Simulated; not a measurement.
# FH9O3Si4: molecular dynamics, part 2 of 2

Aim: follow the molecule's vibrations and see whether its bonds hold. The start is relaxed first. Runs: 100 steps of 0.5 fs at constant energy, with velocities drawn for 3000 K; 100 steps of 0.5 fs at constant energy, with velocities drawn for 500 K; 100 steps of 1 fs at constant energy, with velocities drawn for 2000 K. SMILES of the start: F[Si](O[SiH3])(O[SiH3])O[SiH3].

RKS PBE-D4/STO-3G. Earlier steps stand in the parts before.

## (9) The output, continued: dynamics from the last frame of an earlier run

The log, continued, cut to the lines that bear on the results:

```text
md step    49: t =    24.50 fs  T =  1262.6 K  F+E_penalty+E_count = -40000.45242973 eV  E_kin = 2.448031 eV  conserved = -39998.00439825 eV  (29 SCF iters, 3 dispersion substeps)
[...]
md step    62: t =    31.00 fs  T =  1071.1 K  F+E_penalty+E_count = -40000.07828113 eV  E_kin = 2.076717 eV  conserved = -39998.00156417 eV  (29 SCF iters, 3 dispersion substeps)
[...]
Atom 13 at    -1.488001    -3.082644    -0.114171 Å, force    -0.208275    -1.643540    -0.471832 eV/Å
Atom 14 at    -1.706285    -3.120782     1.393832 Å, force    -0.163736     0.324698    -1.287772 eV/Å
Atom 15 at    -2.762375    -3.540858    -0.980266 Å, force     1.926727     0.915155     1.542596 eV/Å
Atom 16 at    -0.436141    -4.194814    -0.321443 Å, force    -1.054352     1.215051     0.058587 eV/Å
Dipole moment:    -0.163850     0.300432    -0.417556 e Å
```

It took 9.9 min on 1 thread of Arm Neoverse V2, shared host; peak memory 0.13 GiB.

## (10) The trajectory

The trajectory, every 8 steps (energies from step 0):

```tsv
time (fs)	T (K)	potential energy change (meV/atom)	total energy change (meV/atom)
0.0	500	0.0	0.00
4.0	1327	-94.9	-0.63
8.0	1551	-120.4	-0.52
12.0	1085	-66.9	-0.18
16.0	964	-53.4	-0.45
20.0	871	-42.6	-0.26
24.0	1332	-95.6	-0.64
28.0	1189	-79.1	-0.53
32.0	1067	-65.1	-0.44
36.0	1037	-61.8	-0.59
40.0	1009	-58.4	-0.30
44.0	1236	-84.2	-0.26
48.0	1299	-91.5	-0.36
50.0	1175	-77.7	-0.67
```

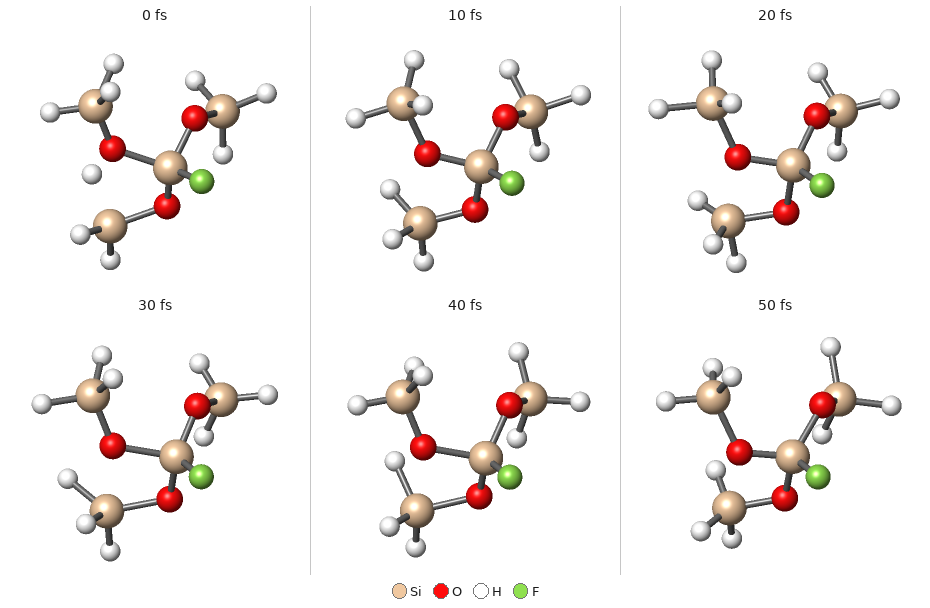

Six frames of the run, seen from a chosen angle. Sticks join atoms within a bonding distance in each frame.

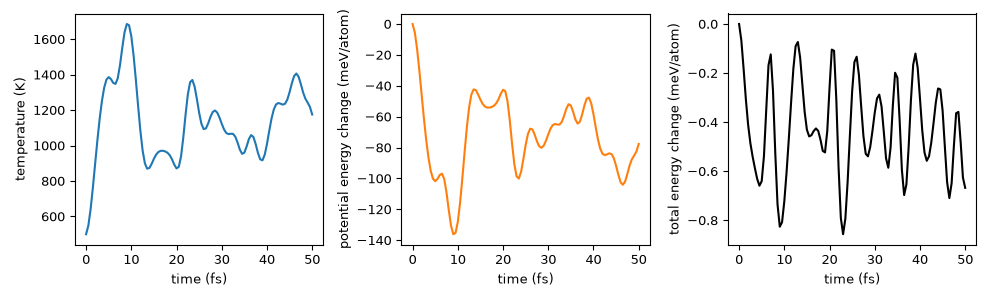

Traces against time; each panel has its own scale.

## (11) Positions and forces

Extended XYZ, with forces in eV/Å:

```xyz
17
time_fs=8.5 T=1638 dE=-2.2195
Si   -0.348   -0.307    0.338   -0.468    0.002    0.011
O    -0.315   -0.634    2.002    1.032   -0.620   -0.549
Si   -1.197    0.492    2.899    1.720    2.116    0.457
H    -2.531    0.417    2.695   -3.246   -0.484   -0.343
H    -0.958    0.105    4.257    0.230   -0.173    0.602
H    -0.953    1.973    2.801    0.385   -0.967   -0.020
F     1.132   -0.028   -0.277    0.490    0.382    0.018
O    -1.529    0.865    0.339   -0.690    1.309   -0.677
Si   -2.405    1.502   -1.053   -0.712   -0.194    3.379
H    -3.303    0.430   -1.635    0.452    1.038    0.305
H    -3.057    2.719   -0.316    0.376   -1.621   -1.455
H    -1.430    1.959   -1.962    0.664    0.459   -1.245
O    -0.970   -1.448   -0.710   -0.141   -1.067   -0.148
Si   -1.340   -3.012   -0.156    0.456   -2.878   -0.300
H    -0.956   -3.507    1.251   -0.539    1.033   -1.190
H    -2.773   -3.312   -0.455    0.581    0.393    0.437
H    -0.610   -4.047   -1.031   -0.588    1.271    0.719
17
time_fs=16.5 T=970 dE=-0.9195
Si   -0.332   -0.304    0.268    2.515   -3.616    2.295
O    -0.291   -0.645    2.111    0.914   -1.276   -4.426
Si   -1.253    0.489    2.865   -1.397    2.301    3.210
H    -2.877    0.510    3.019    2.635   -0.021   -0.764
H    -0.771    0.123    4.249   -0.827    0.127   -0.656
H    -0.584    1.852    2.807   -1.079   -0.662   -0.340
F     1.201    0.028   -0.281   -0.723   -0.019    0.128
O    -1.415    0.851    0.400   -4.610    3.979   -1.791
Si   -2.451    1.500   -1.053    2.846    1.743    3.637
H    -3.514    0.727   -1.536   -0.655   -1.511   -0.880
H    -3.216    2.695   -0.543    0.881   -0.779   -0.147
H    -1.335    1.982   -1.899   -0.797   -0.364   -0.379
O    -0.997   -1.523   -0.716    1.331    2.644   -0.370
Si   -1.357   -3.012   -0.152   -0.444   -0.776    0.032
H    -1.101   -3.386    1.178   -0.097    0.088    1.665
H    -2.672   -3.161   -0.607   -1.851   -0.451    0.093
H    -0.684   -3.998   -0.847    1.360   -1.406   -1.307
17
time_fs=25.0 T=1185 dE=-1.3330
Si   -0.271   -0.365    0.249   -0.801    1.281    2.814
O    -0.238   -0.699    2.060   -1.085    0.761   -2.177
Si   -1.306    0.519    2.876   -1.708   -2.554   -0.138
H    -2.905    0.628    3.054    2.451   -0.284   -0.926
H    -0.911    0.136    4.204    0.028   -0.070    0.653
H    -0.681    1.716    2.635    0.679    2.561   -0.159
F     1.252    0.086   -0.280   -1.015   -0.303    0.114
O    -1.451    0.971    0.394   -0.129   -0.538   -1.047
Si   -2.455    1.500   -0.988    2.438   -3.300   -2.409
H    -3.562    0.645   -1.620    1.252    0.248    0.943
H    -3.134    2.614   -0.656   -1.417    2.875    1.289
H    -1.541    1.863   -2.181   -0.881   -0.423    1.369
O    -0.979   -1.518   -0.738    0.506    0.188   -0.481
Si   -1.388   -3.060   -0.147   -2.508   -0.406   -0.354
H    -1.377   -3.066    1.356    0.339   -0.378   -0.871
H    -2.952   -3.157   -0.547    2.685   -0.247    0.515
H    -0.501   -4.059   -0.881   -0.834    0.590    0.863
17
time_fs=33.5 T=1017 dE=-1.0106
Si   -0.224   -0.402    0.290   -2.257    3.644   -1.043
O    -0.226   -0.725    1.925   -1.601    1.417    2.819
Si   -1.329    0.533    2.880    5.827    0.708   -2.108
H    -2.645    0.595    2.692   -4.057   -0.517   -0.617
H    -1.111    0.174    4.275    0.224   -0.084   -0.028
H    -0.915    2.000    2.570   -0.048   -1.838    0.891
F     1.266    0.134   -0.275   -1.056   -0.519    0.260
O    -1.495    1.076    0.353    3.896   -2.914    1.712
Si   -2.436    1.484   -0.932   -2.825    1.448    0.377
H    -3.295    0.356   -1.357   -0.541    0.417    0.529
H    -3.095    2.869   -0.466    0.642   -2.392   -0.853
H    -1.841    1.693   -2.167    1.415    0.749   -1.711
O    -0.937   -1.498   -0.781   -0.331   -1.753   -0.109
Si   -1.444   -3.105   -0.142    2.270    2.011    1.052
H    -1.478   -2.929    1.344    0.282   -0.544   -0.700
H    -2.766   -3.432   -0.477   -1.310   -0.239   -0.836
H    -0.473   -4.124   -0.639   -0.529    0.406    0.366
17
time_fs=41.5 T=1203 dE=-1.3722
Si   -0.229   -0.361    0.308   -2.547    2.182   -3.194
O    -0.272   -0.696    1.897   -0.590    0.966    4.015
Si   -1.302    0.532    2.840   -2.649   -1.917   -2.441
H    -2.863    0.238    2.180    3.032    0.660    2.067
H    -1.213    0.157    4.291    0.020   -0.232   -0.983
H    -1.017    1.979    2.877    0.198   -0.348   -0.296
F     1.245    0.162   -0.262   -0.614   -0.411    0.160
O    -1.400    1.072    0.365    3.117   -1.547    0.554
Si   -2.439    1.471   -0.905    0.722   -0.518   -0.977
H    -3.325    0.320   -0.910   -0.625    0.013   -0.746
H    -3.123    2.649   -0.445   -0.346    0.428   -0.020
H    -1.789    1.745   -2.264   -0.636   -0.349    1.153
O    -0.906   -1.538   -0.822   -0.002   -0.795    0.907
Si   -1.478   -3.107   -0.129   -0.061    1.564   -1.059
H    -1.432   -3.076    1.282   -0.562    0.264    1.337
H    -2.757   -3.640   -0.682    0.481    0.811    0.250
H    -0.560   -4.155   -0.356    1.062   -0.769   -0.726
17
time_fs=50.0 T=1175 dE=-1.3203
Si   -0.286   -0.280    0.267    1.428   -5.277    0.584
O    -0.335   -0.631    2.000    2.624   -1.380   -2.834
Si   -1.291    0.497    2.754    0.056   -0.806    1.134
H    -2.544    0.073    2.411   -3.043    0.371   -0.759
H    -1.262   -0.045    4.062    0.332   -0.213    1.295
H    -0.984    1.839    2.977    0.218    1.898   -0.291
F     1.202    0.178   -0.244    0.073   -0.255   -0.182
O    -1.196    1.020    0.393   -4.229    4.232   -1.850
Si   -2.445    1.442   -0.878    0.591   -2.624    1.067
H    -3.593    0.418   -0.788    1.605    0.555   -0.592
H    -3.200    2.547   -0.487   -0.262    1.790    0.648
H    -1.829    1.707   -2.211   -0.307   -0.426    0.603
O    -0.873   -1.610   -0.830    0.414    1.322    1.336
Si   -1.488   -3.083   -0.114   -0.208   -1.643   -0.472
H    -1.706   -3.121    1.394   -0.164    0.325   -1.288
H    -2.762   -3.541   -0.980    1.927    0.915    1.543
H    -0.436   -4.195   -0.321   -1.054    1.215    0.059
```

Reading of run 2. The temperature starts at 500 K and averages 1140 K in the second half, where it ranges from 917 to 1407 K; the start was no minimum (force components up to 7.9 eV/Å), and the potential energy that it sheds (73 meV/atom) turns into motion, which in so few atoms is no thermal temperature. The total energy strays from its start by at most 0.86 meV/atom, 0.7 % of the mean kinetic energy, so a step of 0.5 fs is short enough over this time. The bonds all hold.

## (12) Run 3

100 steps of 1 fs at constant energy, with velocities drawn for 2000 K, from the relaxed start.

Contents of input.yaml:

```yaml
crystal:
  periodic: [false, false, false]
  atoms:
    - { symbol: Si, position_ang: [-0.275749, -0.177647, 0.266681] }
    - { symbol: O, position_ang: [-0.356383, -0.734245, 1.874362] }
    - { symbol: Si, position_ang: [-1.336603, 0.218601, 2.921028] }
    - { symbol: H, position_ang: [-2.731281, 0.289109, 2.484933] }
    - { symbol: H, position_ang: [-1.288474, -0.465888, 4.205608] }
    - { symbol: H, position_ang: [-0.838223, 1.581794, 3.095293] }
    - { symbol: F, position_ang: [1.290378, 0.122598, -0.109422] }
    - { symbol: O, position_ang: [-1.167102, 1.264497, 0.103359] }
    - { symbol: Si, position_ang: [-2.449618, 1.198581, -1.043016] }
    - { symbol: H, position_ang: [-3.456504, 0.19069, -0.71045] }
    - { symbol: H, position_ang: [-3.074217, 2.512845, -0.98354] }
    - { symbol: H, position_ang: [-1.989164, 0.957085, -2.409314] }
    - { symbol: O, position_ang: [-0.876204, -1.362832, -0.799253] }
    - { symbol: Si, position_ang: [-1.459672, -2.792734, -0.038603] }
    - { symbol: H, position_ang: [-0.419591, -3.528842, 0.677953] }
    - { symbol: H, position_ang: [-2.562527, -2.534221, 0.887225] }
    - { symbol: H, position_ang: [-1.955767, -3.622492, -1.127743] }
basis:
  gaussian: { orbitals: STO-3G }
hamiltonian:
  xc: pbe
  dispersion: d4
md:
  timestep: 1.0
  n_steps: 100
  ensemble: nve
  temperature: 2000.0
  initial_velocities: maxwell_boltzmann
  seed: 223596
```

Run with:

```console
$ dft run input.yaml --threads 1 --pin off --max-ram 2048MiB --backend cpu --events-out ev --progress --plain --runs-dir out
```

The log of the run, cut to the lines that bear on the results:

```text
Warning: RAYON_NUM_THREADS=1 ignored (pool sized by the plan → 1); use --threads N
[...]
[... 1 set-up line as earlier in the session ...]
[...]
899 factors; integrals over basis functions are off by at most 8.2e-6 eV
[...]
mean field -40001.84266627 eV, -1470.0406037627 hartree, gradient 6.1e-5 eV, S^2 0.000000; 0 other end points of the search recorded, 0 dependent functions left out
[...]
reference -40001.84269419 eV, -1470.0406047888 hartree; 49, 49 occupied and 16, 16 virtual orbitals, 899 factors
[...]
md step    36: t =    36.00 fs  T =   975.6 K  F+E_penalty+E_count = -40000.36769750 eV  E_kin = 1.891553 eV  conserved = -39998.47614414 eV  (29 SCF iters, 5 dispersion substeps)
[...]
md step    47: t =    47.00 fs  T =  1118.8 K  F+E_penalty+E_count = -40000.65891764 eV  E_kin = 2.169149 eV  conserved = -39998.48976826 eV  (29 SCF iters, 5 dispersion substeps)
md step    48: t =    48.00 fs  T =  1120.4 K  F+E_penalty+E_count = -40000.65898566 eV  E_kin = 2.172360 eV  conserved = -39998.48662564 eV  (29 SCF iters, 5 dispersion substeps)
```

## (13) The log goes on: dynamics from the start

The log, continued, cut to the lines that bear on the results:

```text
md step    49: t =    49.00 fs  T =  1127.7 K  F+E_penalty+E_count = -40000.66826807 eV  E_kin = 2.186547 eV  conserved = -39998.48172060 eV  (29 SCF iters, 5 dispersion substeps)
[...]
md step    62: t =    62.00 fs  T =  1078.1 K  F+E_penalty+E_count = -40000.57159100 eV  E_kin = 2.090352 eV  conserved = -39998.48123944 eV  (29 SCF iters, 5 dispersion substeps)
[...]
Atom 13 at    -1.701098    -2.637603    -0.140677 Å, force     0.160677     2.831723    -3.168203 eV/Å
Atom 14 at    -3.067193    -2.181714    -0.807274 Å, force     2.245479    -0.200969     0.713301 eV/Å
Atom 15 at    -1.377886    -3.799417    -0.890752 Å, force     0.010695    -1.412697     0.334874 eV/Å
Atom 16 at    -2.064725    -2.528609     1.229999 Å, force     0.253652    -0.660870     1.102972 eV/Å
Dipole moment:    -0.285861    -0.037700     0.330325 e Å
```

Wall time 10 min (1 thread of Arm Neoverse V2, shared host); peak memory 0.13 GiB.

## (14) The trajectory

The trajectory, every 6 steps (energies from step 0):

```tsv
time (fs)	T (K)	potential energy change (meV/atom)	total energy change (meV/atom)
0.0	2000	0.0	0.00
6.0	1101	104.4	1.81
12.0	1177	95.3	1.53
18.0	1334	77.9	1.93
24.0	741	146.9	3.29
30.0	934	124.0	2.49
36.0	976	119.6	2.76
42.0	808	138.8	2.90
48.0	1120	102.5	2.14
54.0	957	121.6	2.60
60.0	1042	111.3	2.09
66.0	1096	104.9	1.74
72.0	1075	107.4	1.94
78.0	1242	87.6	1.16
84.0	913	126.0	1.94
90.0	1091	105.4	1.77
96.0	1089	105.8	1.81
100.0	720	148.5	2.47
```

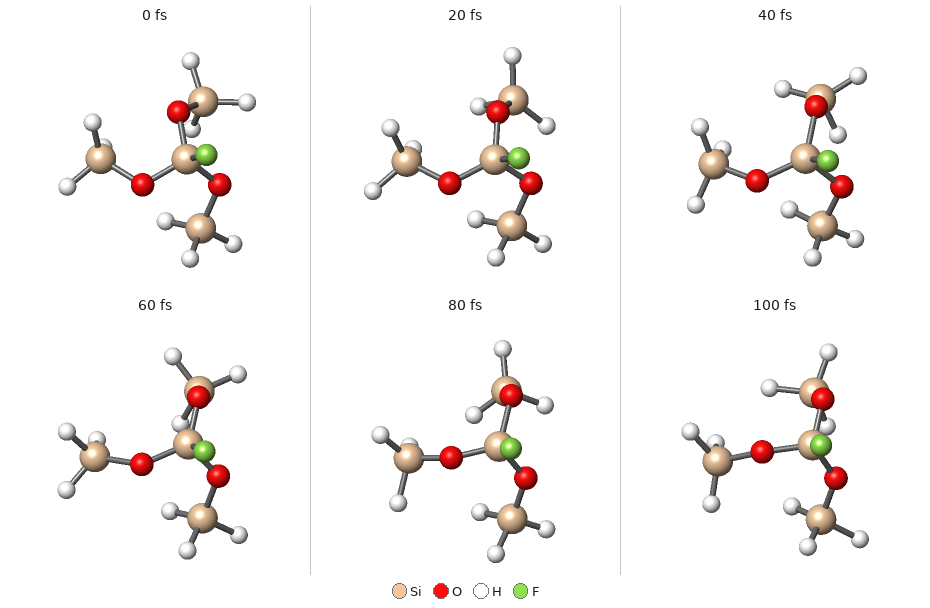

The system at six times, viewed from a chosen angle. Sticks join atoms within a bonding distance in each frame.

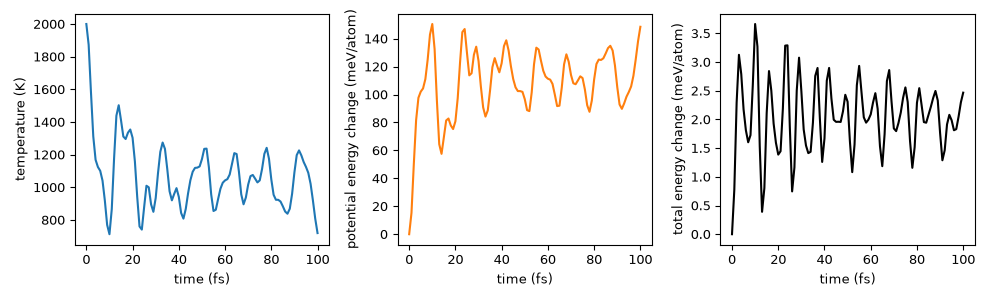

Traces against time; each panel has its own scale.

## (15) Positions and forces

Extended XYZ, with forces in eV/Å:

```xyz
17
time_fs=17.0 T=1296 dE=1.4081
Si   -0.310   -0.128    0.258    1.033   -0.419   -1.087
O    -0.248   -0.704    1.828   -0.533   -0.278    1.205
Si   -1.283    0.159    2.869   -2.260    1.701   -2.173
H    -2.749    0.217    2.328    1.773   -0.176    0.653
H    -1.325   -0.444    4.108    0.116   -1.043    1.960
H    -0.874    1.565    3.001    0.034   -0.196    0.123
F     1.301    0.121    0.017   -0.187    0.452   -0.418
O    -1.148    1.343   -0.024   -0.091   -0.317    0.249
Si   -2.559    1.293   -1.020    0.338    2.195   -2.059
H    -3.470    0.215   -0.710   -0.220   -0.422    0.045
H    -3.348    2.663   -0.768    1.410   -2.185   -0.493
H    -2.024    1.165   -2.546   -1.174    0.254    2.432
O    -0.653   -1.498   -0.703   -0.579   -0.572    0.554
Si   -1.534   -2.874   -0.016   -1.242    1.754   -3.983
H    -1.319   -3.472    1.246    0.778   -0.619    1.028
H    -2.987   -2.470    0.010    0.876   -0.260    0.155
H    -1.405   -3.708   -1.298   -0.072    0.131    1.809
17
time_fs=33.0 T=1274 dE=1.4315
Si   -0.291   -0.118    0.208    0.401   -1.948    0.919
O    -0.183   -0.720    1.855   -1.111    1.343   -0.100
Si   -1.290    0.157    2.869    0.242   -1.639    1.969
H    -2.678    0.060    2.358    0.349    0.265    0.199
H    -1.195   -0.625    4.210   -0.301    1.080   -1.601
H    -0.909    1.549    3.165   -0.176   -0.126   -0.253
F     1.314    0.178    0.074    0.221    0.549   -0.815
O    -1.125    1.367   -0.099   -0.531   -0.394   -0.568
Si   -2.632    1.374   -1.015   -0.414   -0.023   -0.343
H    -3.505    0.200   -0.660    0.548    0.701   -0.148
H    -3.306    2.643   -0.556    0.490   -0.931   -0.433
H    -2.556    1.373   -2.565    0.267    0.050    1.785
O    -0.456   -1.622   -0.636   -1.587   -1.241   -0.666
Si   -1.636   -2.923   -0.064    2.371    1.748    1.765
H    -1.436   -2.776    1.444   -0.807   -0.344   -1.237
H    -3.050   -2.722   -0.451    0.418   -0.088   -0.066
H    -1.109   -4.298   -0.345   -0.382    1.000   -0.406
17
time_fs=50.0 T=1172 dE=1.6438
Si   -0.239   -0.225    0.208   -0.091    0.145   -1.760
O    -0.227   -0.609    1.858   -0.034   -0.646   -0.051
Si   -1.307    0.127    2.925    0.755    0.737    2.038
H    -2.632    0.181    2.490   -1.748   -0.389   -0.703
H    -1.298   -0.551    4.287    0.253    0.522   -1.351
H    -1.022    1.566    3.051    0.301   -0.274    0.251
F     1.341    0.303    0.033   -0.998   -0.518   -0.353
O    -1.117    1.292   -0.220    1.095   -1.467    0.890
Si   -2.673    1.434   -0.951    1.060   -3.109    1.433
H    -3.526    0.271   -0.619    0.101    0.321   -0.314
H    -3.293    2.579   -0.515   -0.956    2.047    0.958
H    -2.459    1.569   -2.313    0.032    0.021   -2.197
O    -0.414   -1.867   -0.674    1.607    4.095    0.868
Si   -1.628   -2.835   -0.058   -3.237    0.160    1.070
H    -2.544   -2.426    1.171    1.701   -0.620   -1.419
H    -2.602   -3.023   -1.120   -0.358    0.262   -0.191
H    -1.042   -4.118   -0.064    0.520   -1.285    0.832
17
time_fs=67.0 T=957 dE=2.0674
Si   -0.189   -0.305    0.131    0.008    2.960    3.757
O    -0.291   -0.570    1.846   -0.407   -0.066   -0.261
Si   -1.370    0.162    2.994   -0.276    0.398   -4.380
H    -2.807   -0.071    2.554    0.928    0.628    0.525
H    -1.107   -0.559    4.098    0.350   -1.844    3.007
H    -0.955    1.518    3.302   -0.445    0.504   -0.085
F     1.278    0.369   -0.069    0.912   -0.300   -0.294
O    -1.042    1.044   -0.267   -2.668    1.455   -0.925
Si   -2.652    1.431   -0.874    2.368    0.922    1.374
H    -3.636    0.439   -0.772   -1.093   -1.333    0.601
H    -3.115    2.622    0.010    0.540   -1.143   -1.525
H    -2.531    1.488   -2.336    0.007    0.843    0.116
O    -0.265   -1.715   -0.621   -2.304   -4.620   -0.787
Si   -1.688   -2.806   -0.080    4.044    0.065   -1.288
H    -2.681   -2.175    0.624   -1.919    1.585    0.973
H    -2.177   -3.146   -1.436    0.023   -0.579    0.747
H    -1.267   -3.835    0.970   -0.068    0.525   -1.555
17
time_fs=83.0 T=923 dE=2.1208
Si   -0.169   -0.236    0.232    1.045   -2.693   -1.988
O    -0.396   -0.557    1.839    0.475   -0.191    0.336
Si   -1.375    0.160    2.994   -2.474   -0.223    0.889
H    -2.872    0.115    2.726    1.235   -0.451   -0.216
H    -1.185   -0.607    4.244    0.181    0.302   -0.476
H    -1.297    1.577    3.273    0.851    0.444   -0.075
F     1.307    0.389   -0.203   -0.478   -0.673    0.560
O    -1.149    0.887   -0.367    2.591   -0.541    0.486
Si   -2.574    1.380   -0.783   -4.236    4.782   -1.364
H    -3.625    0.390   -0.491    0.070    0.088   -0.375
H    -2.901    2.678    0.065    0.380   -1.934   -0.913
H    -2.605    2.033   -2.233    0.069   -1.518    1.829
O    -0.312   -1.891   -0.602    3.724    4.339   -0.359
Si   -1.643   -2.683   -0.152   -1.608   -4.317    1.931
H    -2.706   -1.761   -0.155   -1.574    0.527    0.372
H    -1.991   -3.917   -0.922    0.302    1.105   -0.432
H    -1.380   -3.427    1.132   -0.555    0.955   -0.204
17
time_fs=100.0 T=720 dE=2.5245
Si   -0.081   -0.338    0.233   -1.590    4.736    1.708
O    -0.436   -0.588    1.896    1.299   -0.948   -1.295
Si   -1.429    0.176    3.006    2.654   -0.031    1.707
H    -2.755   -0.043    2.557   -1.451    0.256    0.050
H    -1.128   -0.459    4.436   -0.663    0.864   -2.202
H    -0.905    1.568    3.019   -0.921   -0.098    0.304
F     1.336    0.340   -0.274    0.168   -0.200    0.734
O    -1.131    0.783   -0.485    0.190    0.011    0.452
Si   -2.664    1.434   -0.713   -0.283   -3.483   -1.297
H    -3.789    0.352   -0.615    1.206    1.292    0.215
H    -2.940    2.427    0.294   -0.172    0.825    0.005
H    -2.667    1.667   -2.212   -0.152    0.754    1.218
O    -0.116   -1.718   -0.583   -2.955   -4.535   -0.581
Si   -1.701   -2.638   -0.141    0.161    2.832   -3.168
H    -3.067   -2.182   -0.807    2.245   -0.201    0.713
H    -1.378   -3.799   -0.891    0.011   -1.413    0.335
H    -2.065   -2.529    1.230    0.254   -0.661    1.103
```

On run 3: The temperature starts at 2000 K and averages 1034 K in the second half, where it ranges from 720 to 1242 K. About half is expected from a start at a minimum: kinetic energy passes into potential energy until both shares match. The total energy strays from its start by at most 3.66 meV/atom, 3.0 % of the mean kinetic energy, fair for a step of 1 fs. No bond forms or breaks.

## (16) Summary of results

The summary covers parts 1 to 2.

| quantity | value |
| --- | --- |
| relaxation of the start | 16 moves, 2.466 eV lower |
| run 1: length | 100 steps of 0.5 fs |
| run 1: temperature, first and last step | 3000 and 1235 K |
| run 1: temperature, second half | mean 1557 K, from 822 to 2147 K |
| run 1: potential energy, second half | +165 meV/atom from this run's first step |
| run 1: largest change of the total energy | 0.79 meV/atom |
| run 1: bonds formed or broken | 0 |
| run 2: length | 100 steps of 0.5 fs |
| run 2: temperature, first and last step | 500 and 1175 K |
| run 2: temperature, second half | mean 1140 K, from 917 to 1407 K |
| run 2: potential energy, second half | -73 meV/atom from this run's first step |
| run 2: largest change of the total energy | 0.86 meV/atom |
| run 2: bonds formed or broken | 0 |
| run 3: length | 100 steps of 1 fs |
| run 3: temperature, first and last step | 2000 and 720 K |
| run 3: temperature, second half | mean 1034 K, from 720 to 1242 K |
| run 3: potential energy, second half | +112 meV/atom from this run's first step |
| run 3: largest change of the total energy | 3.66 meV/atom |
| run 3: bonds formed or broken | 0 |

What this shows: Mean temperatures of the second halves: 1557 K, 1140 K, 1034 K. No bond formed or broke in any run. 100 fs on 17 atoms is far too short and small for converged averages. The nuclei move classically, without zero-point motion, which matters most for hydrogen. The basis is very small, so the numbers are rough.
